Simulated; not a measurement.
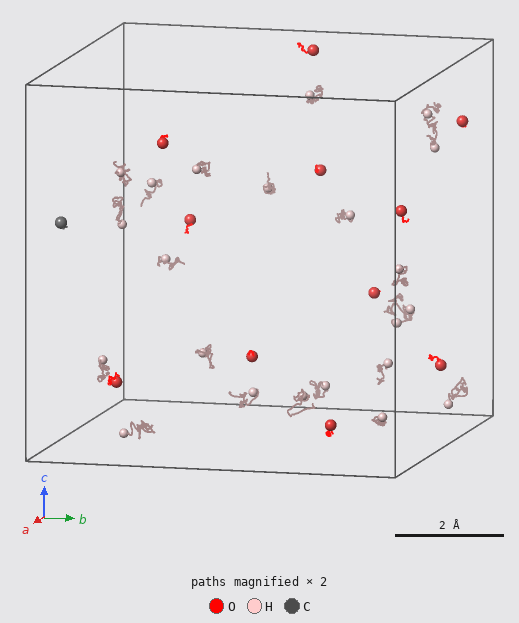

First-principles dynamics of a periodic cell with 10 H2O + 1 H2CO at 0.967 g/cm³, 100 fs long. It starts from the last geometry of an earlier run, with fresh velocities. Lines trace each atom's path, in the colour of its element; spheres stand at the starting positions. The excursions are magnified 2 times. Seen slightly off an axis in the simulation cell.

All numbers below come from DFT PBEsol, scalar-relativistic, plane waves, PAW. Set-up: plane-wave cutoff 420 eV; k-point mesh 1 × 1 × 1; Fermi-Dirac smearing 0.05 eV; low-accuracy preset; Langevin thermostat (NVT); set temperature 250 K; time step 0.5 fs; H given the mass 2.014 u; friction 0.5 per fs.

What do the traces tell about the motion?

Answer. In the second half of the run the atoms are, in the root-mean-square, this far from where they began (common drift taken out): H 0.17 Å, O 0.09 Å, C 0.05 Å. The heavy atoms stay within a fraction of a molecule's size of their starting places; so short a run doesn't tell a liquid from a solid. The mean temperature in the second half is 249 K (standard deviation 34 K). The potential energy in the second half lies on average 6.2 meV per atom above the first frame. The friction is so strong that the slow modes are overdamped, and the motion no longer resembles free dynamics.

Limits of the set-up: the program's low-accuracy preset was used; masses were changed (H 2.014 u), which shifts the vibrations; the periodic images lie only 7.1 Å apart, so the values are limited by the cell's size.

The PBEsol dynamics run behind this (34 atoms in its input) took 7.1 min of wall time on one thread of Arm Neoverse V1, with a peak memory of 0.4 GiB. The command was `dft run input.yaml --threads 1 --pin off --max-ram 3072MiB --backend cpu --events-out ev --progress --plain --runs-dir out`. The host was shared with other jobs. The program was a development build.
